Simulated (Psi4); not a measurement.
Single-point calculation of C2H5AlF2

C2H5AlF2, computed with B3LYP/def2-TZVPP, RKS, dispersion D4 (Psi4 1.11).

The geometry was optimised with PBE0/def2-TZVP.

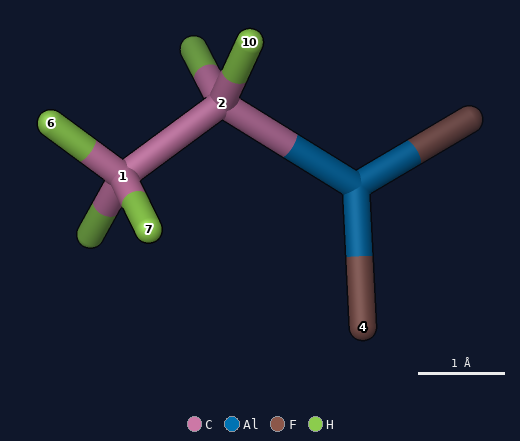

Fig. 1: The input geometry (stick view, seen at a tilt; atoms are numbered from 1 in the order of the input). Sticks mark near contacts. Bond lengths as drawn: Al–C 1.94 Å, Al–F 1.64 to 1.65 Å, C–C 1.53 Å and C–H 1.09 to 1.10 Å.

**Input file (job.py)**
```python
import psi4

psi4.set_memory('5500 MB')
psi4.set_num_threads(2)
psi4.core.set_output_file('c2h5alf2.out', False)

mol = psi4.geometry("""
0 1
C     -0.372588    -0.970334     0.847556
C      0.272995     0.363581     0.473898
Al     0.250137     0.814007    -1.409664
F     -0.430935    -0.170449    -2.538072
F      0.900673     2.218035    -1.964633
H     -0.303590    -1.161458     1.921953
H      0.105135    -1.808392     0.334996
H     -1.430813    -0.997426     0.577866
H     -0.206464     1.191033     1.011500
H      1.319353     0.394144     0.802138
symmetry c1
""")

psi4.set_options({
    'basis': 'def2-TZVPP',
    'scf_type': 'df',
    'dft_radial_points': 99,
    'dft_spherical_points': 590,
})

energy_value, wavefunction = psi4.energy('b3lyp-d4', molecule=mol, return_wfn=True)
print(f'total energy {energy_value:.8f} hartree = {energy_value * 27.211386:.5f} eV')
for k, v in sorted(psi4.core.scalar_variables().items()):
    print(f'{k:45s} {v:18.10f}')
```

Command:
```bash
python job.py
```

**Log**
```
=> Loading Basis Set <=

    Name: DEF2-TZVPP
    Role: ORBITAL
    Keyword: BASIS

   => B3LYP-D4(BJ,EEQ)ATM: Empirical Dispersion <=

        a1 =       0.408680
        a2 =       4.538071
       alp =      16.000000
        s6 =       1.000000
        s8 =       2.029294
        s9 =       1.000000
        ga =       3.000000
        gc =       2.000000
        wf =       6.000000

         ---------------------------------------------------------
                                   SCF
                              RKS Reference
                        2 Threads,   5245 MiB Core
         ---------------------------------------------------------

  ==> Geometry <==

    Molecular point group: c1
    Full point group: C1

    Geometry (in Angstrom), charge = 0, multiplicity = 1:

       Center              X                  Y                   Z               Mass
    ------------   -----------------  -----------------  -----------------  -----------------
         C           -0.521047826917    -1.514724851637     1.943488842380    12.000000000000
         C            0.124535173083    -0.180809851637     1.569830842380    12.000000000000
         AL           0.101677173083     0.269616148363    -0.313731157620    26.981538530000
         F           -0.579394826917    -0.714839851637    -1.442139157620    18.998403162730
         F            0.752213173083     1.673644148363    -0.868700157620    18.998403162730
         H           -0.452049826917    -1.705848851637     3.017885842380     1.007825032230
         H           -0.043324826917    -2.352782851637     1.430928842380     1.007825032230
         H           -1.579272826917    -1.541816851637     1.673798842380     1.007825032230
         H           -0.354923826917     0.646642148363     2.107432842380     1.007825032230
         H            1.170893173083    -0.150246851637     1.898070842380     1.007825032230

  Running in c1 symmetry.

  Rotational constants: A =      0.20224  B =      0.08324  C =      0.06026 [cm^-1]
  Rotational constants: A =   6063.02077  B =   2495.32628  C =   1806.51897 [MHz]
  Nuclear repulsion =  219.284130407323062

  Charge       = 0
  Multiplicity = 1
  Electrons    = 48
  Nalpha       = 24
  Nbeta        = 24

  ==> Algorithm <==

  SCF Algorithm Type is DF.
  DIIS enabled.
  MOM disabled.
  Fractional occupation disabled.
  Guess Type is SAD.
  Energy threshold   = 1.00e-06
  Density threshold  = 1.00e-06
  Integral threshold = 1.00e-12

  ==> Primary Basis <==

  Basis Set: DEF2-TZVPP
    Blend: DEF2-TZVPP
    Number of shells: 88
    Number of basis functions: 236
    Number of Cartesian functions: 267
    Spherical Harmonics?: true
    Max angular momentum: 3

  ==> DFT Potential <==

   => LibXC <=

    Version 7.1.2

   => Composite Functional: B3LYP-D4BJEEQATM <=

    B3LYP-d4bjeeqatm Hyb-GGA Exchange-Correlation Functional

    Deriv               =              1
    GGA                 =           TRUE
    Meta                =          FALSE

    Exchange Hybrid     =           TRUE
    MP2 Hybrid          =          FALSE

   => Exchange Functionals <=

    0.0800   Slater exchange
    0.7200         Becke 88

   => Exact (HF) Exchange <=

    0.2000               HF

   => Correlation Functionals <=

    0.1900   Vosko, Wilk & Nusair (VWN5_RPA)
    0.8100   Lee, Yang & Parr

   => LibXC Density Thresholds  <==

    XC_HYB_GGA_XC_B3LYP:  1.00E-15

   => Molecular Quadrature <=

    Radial Scheme          =       TREUTLER
    Pruning Scheme         =           NONE
    Nuclear Scheme         =       TREUTLER

    Blocking Scheme        =         OCTREE
    BS radius alpha        =              1
    Pruning alpha          =              1
    Radial Points          =             99
    Spherical Points       =            590
    Total Points           =         553410
    Total Blocks           =           3913
    Max Points             =            256
    Max Functions          =            221
    Weights Tolerance      =       1.00E-15

   => Loading Basis Set <=

    Name: (DEF2-TZVPP AUX)
    Role: JKFIT
    Keyword: DF_BASIS_SCF

  ==> Integral Setup <==

  DFHelper Memory: AOs need 0.212 GiB; user supplied 1.334 GiB.
  SCF_SUBTYPE=INCORE selected. In-core MEM_DF algorithm will be used.
  Using in-core AOs.

  ==> MemDFJK: Density-Fitted J/K Matrices <==

    J tasked:                   Yes
    K tasked:                   Yes
    wK tasked:                   No
    Memory [MiB]:              1365
    Algorithm:                 Core
    Schwarz Cutoff:           1E-12
    Mask sparsity (%):       8.7583
    Fitting Condition:        1E-10

   => Auxiliary Basis Set <=

  Basis Set: (DEF2-TZVPP AUX)
    Blend: DEF2-UNIVERSAL-JKFIT
    Number of shells: 168
    Number of basis functions: 522
    Number of Cartesian functions: 619
    Spherical Harmonics?: true
    Max angular momentum: 4

  Cached 100.0% of DFT collocation blocks in 2.508 [GiB].

  Minimum eigenvalue in the overlap matrix is 3.4818751766E-04.
  Reciprocal condition number of the overlap matrix is 4.0100927901E-05.
    Using symmetric orthogonalization.

  ==> Pre-Iterations <==

  SCF Guess: Superposition of Atomic Densities via on-the-fly atomic UHF (no occupation information).

   -------------------------
    Irrep   Nso     Nmo
   -------------------------
     A        236     236
   -------------------------
    Total     236     236
   -------------------------

  ==> Iterations <==

                           Total Energy        Delta E     RMS |[F,P]|

   @DF-RKS iter SAD:  -520.65736175841732   -5.20657e+02   0.00000e+00
   @DF-RKS iter   1:  -521.09446869307010   -4.37107e-01   4.93119e-03 ADIIS/DIIS
   @DF-RKS iter   2:  -520.40122614771099    6.93243e-01   7.07477e-03 ADIIS/DIIS
   @DF-RKS iter   3:  -521.66718660219613   -1.26596e+00   5.41841e-04 ADIIS/DIIS
   @DF-RKS iter   4:  -521.66964317274585   -2.45657e-03   3.29502e-04 ADIIS/DIIS
   @DF-RKS iter   5:  -521.67165542035218   -2.01225e-03   1.01173e-04 ADIIS/DIIS
   @DF-RKS iter   6:  -521.67187658954276   -2.21169e-04   1.34204e-05 DIIS
   @DF-RKS iter   7:  -521.67187954179280   -2.95225e-06   6.42480e-06 DIIS
   @DF-RKS iter   8:  -521.67188056370151   -1.02191e-06   1.07738e-06 DIIS
   @DF-RKS iter   9:  -521.67188058184422   -1.81427e-08   5.39506e-07 DIIS
  Energy and wave function converged.

  ==> Post-Iterations <==

   Electrons on quadrature grid:
      Ntotal   =   47.9999993503 ; deviation = -6.497e-07

    Orbital Energies [Eh]
    ---------------------

    Doubly Occupied:

       1A    -56.040469     2A    -24.649193     3A    -24.648827
       4A    -10.176435     5A    -10.173357     6A     -4.149841
       7A     -2.707311     8A     -2.701620     9A     -2.699026
      10A     -1.154082    11A     -1.145755    12A     -0.765430
      13A     -0.626102    14A     -0.482950    15A     -0.455842
      16A     -0.447740    17A     -0.437457    18A     -0.422532
      19A     -0.419039    20A     -0.409774    21A     -0.400844
      22A     -0.386002    23A     -0.362892    24A     -0.305080

    Virtual:

      25A     -0.031481    26A     -0.017408    27A      0.031421
      28A      0.050994    29A      0.081493    30A      0.094639
      31A      0.101374    32A      0.118942    33A      0.136833
      34A      0.149526    35A      0.178803    36A      0.194667
      37A      0.205770    38A      0.207046    39A      0.213635
      40A      0.234313    41A      0.252120    42A      0.268970
      43A      0.294370    44A      0.317385    45A      0.338221
      46A      0.374306    47A      0.402071    48A      0.407738
      49A      0.412005    50A      0.418997    51A      0.434230
      52A      0.457430    53A      0.467520    54A      0.475153
      55A      0.539747    56A      0.582115    57A      0.591287
      58A      0.603178    59A      0.605652    60A      0.637299
      61A      0.662995    62A      0.693532    63A      0.705864
      64A      0.715630    65A      0.716899    66A      0.751106
      67A      0.771972    68A      0.774074    69A      0.823106
      70A      0.825156    71A      0.851004    72A      0.871687
      73A      0.879825    74A      0.888854    75A      0.920932
      76A      0.939236    77A      0.944580    78A      0.956539
      79A      0.975766    80A      1.004796    81A      1.010672
      82A      1.045881    83A      1.057588    84A      1.070893
      85A      1.110076    86A      1.132383    87A      1.134843
      88A      1.159577    89A      1.183531    90A      1.235660
      91A      1.295724    92A      1.351740    93A      1.366485
      94A      1.406894    95A      1.424759    96A      1.435644
      97A      1.441499    98A      1.457384    99A      1.479194
     100A      1.531969   101A      1.569911   102A      1.591710
     103A      1.639042   104A      1.876911   105A      1.966303
     106A      1.997154   107A      2.030949   108A      2.048204
     109A      2.086294   110A      2.101694   111A      2.106987
     112A      2.132758   113A      2.180409   114A      2.189672
     115A      2.264768   116A      2.350871   117A      2.376679
     118A      2.393421   119A      2.441780   120A      2.492586
     121A      2.521354   122A      2.539464   123A      2.558572
     124A      2.564519   125A      2.569165   126A      2.668268
     127A      2.673277   128A      2.763030   129A      2.770585
     130A      2.833232   131A      2.858289   132A      2.885452
     133A      2.891576   134A      2.923864   135A      3.002406
     136A      3.027979   137A      3.086445   138A      3.092197
     139A      3.109565   140A      3.143457   141A      3.146025
     142A      3.177951   143A      3.184670   144A      3.228345
     145A      3.233026   146A      3.259227   147A      3.316643
     148A      3.325773   149A      3.330410   150A      3.420217
     151A      3.425756   152A      3.460861   153A      3.474767
     154A      3.501493   155A      3.547505   156A      3.565859
     157A      3.591488   158A      3.606926   159A      3.609754
     160A      3.619319   161A      3.682689   162A      3.768922
     163A      3.791938   164A      3.817565   165A      3.844814
     166A      3.857620   167A      3.885329   168A      3.930894
     169A      3.937642   170A      3.989884   171A      4.019646
     172A      4.043547   173A      4.056456   174A      4.104925
     175A      4.111820   176A      4.155337   177A      4.156652
     178A      4.252054   179A      4.254326   180A      4.275774
     181A      4.321130   182A      4.333512   183A      4.421910
     184A      4.559476   185A      4.562376   186A      4.644933
     187A      4.666616   188A      4.802319   189A      4.821685
     190A      4.899149   191A      4.906932   192A      4.969723
     193A      5.179854   194A      5.192749   195A      5.299917
     196A      5.304576   197A      5.327647   198A      5.388340
     199A      5.398744   200A      5.454044   201A      5.468322
     202A      5.639617   203A      5.644187   204A      5.683143
     205A      6.869078   206A      6.870369   207A      6.871140
     208A      6.873846   209A      6.875022   210A      6.884584
     211A      6.885990   212A      6.887962   213A      6.892473
     214A      6.898274   215A      6.903965   216A      6.908406
     217A      6.909109   218A      6.967464   219A      8.204440
     220A      8.295068   221A      8.335332   222A      8.363045
     223A      8.493313   224A      8.526353   225A      8.581699
     226A      8.584096   227A      8.655433   228A      8.800625
     229A      8.872611   230A      9.192071   231A      9.710956
     232A      9.823276   233A     23.142605   234A     23.543429
     235A     56.836141   236A     56.911652

    Final Occupation by Irrep:
              A
    DOCC [    24 ]
    NA   [    24 ]
    NB   [    24 ]

  @DF-RKS Final Energy:  -521.67188058184422

   => Energetics <=

    Nuclear Repulsion Energy =            219.2841304073230617
    One-Electron Energy =               -1159.1778480319833307
    Two-Electron Energy =                 460.6502119028975812
    DFT Exchange-Correlation Energy =     -42.4186020439885283
    Empirical Dispersion Energy =          -0.0097728160929734
    VV10 Nonlocal Energy =                  0.0000000000000000
    Total Energy =                       -521.6718805818442206

Computation Completed

Properties will be evaluated at   0.000000,   0.000000,   0.000000 [a0]

Properties computed using the SCF density matrix

 Multipole Moments:

 ------------------------------------------------------------------------------------
     Multipole            Electronic (a.u.)      Nuclear  (a.u.)        Total (a.u.)
 ------------------------------------------------------------------------------------

 L = 1.  Multiply by 2.5417464519 to convert [e a0] to [Debye]
 Dipole X            :          1.4498643           -1.4372987            0.0125657
 Dipole Y            :          5.6990809           -5.9394335           -0.2403526
 Dipole Z            :        -11.0826576           11.9657013            0.8830437
 Magnitude           :                                                    0.9152559

 ------------------------------------------------------------------------------------

	total time  =         14 seconds =       0.23 minutes
```

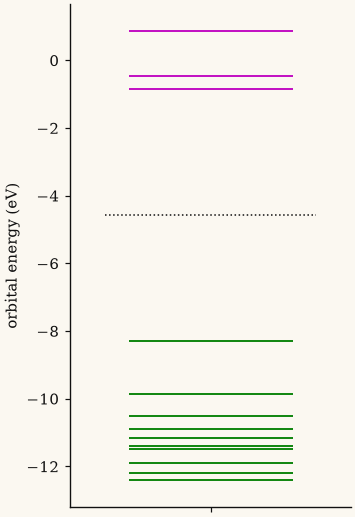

Fig. 2: Orbital energies near the frontier; the dotted line parts filled from empty levels, and levels within 0.02 eV of each other stand side by side. Highest filled −8.30 eV, lowest empty −0.86 eV, 7.44 eV apart.

**Key numbers**

| quantity | value |
| --- | --- |
| outcome | converged |
| total energy | −521.671881 hartree |
| dispersion energy | −0.009773 hartree |
| basis functions | 236 |
| HOMO | −8.30 eV |
| LUMO | −0.86 eV |
| dipole moment | 2.33 D |
| hardware | 2 threads of AMD EPYC (Zen 5), 32 GiB of memory available, shared host |
| wall time | 16 s (CPU time 52 s) |
| peak memory | 3 GiB |
